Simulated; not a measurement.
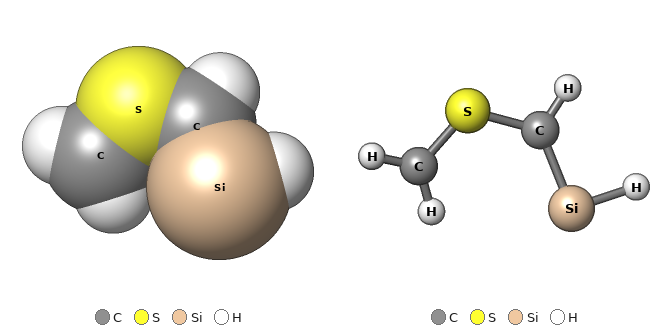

The same structure drawn twice, from different directions.

Computed geometry: PBE0-D4/def2-TZVP optimisation. No frequency run is at hand to confirm it as a minimum.

Give the formula.

C2H4SSi, 8 atoms: 2 carbon, 4 hydrogen, 1 sulfur and 1 silicon.

How many sets of symmetry-equivalent atoms are there?

8: 1 C, 1 S, 1 C, 1 Si, 1 H, 1 H, 1 H, 1 H.

Count the bonded pairs by element.

3 C–H, 2 C–S, 1 Si–H, 1 C–Si. Sticks follow a distance rule.

Cost: the PBE0-D4/def2-TZVP run behind this (8 atoms in its input) took 71 s of wall time on 2 threads of Arm Neoverse V1. The host was shared, so the time is rough. The program was a development build.
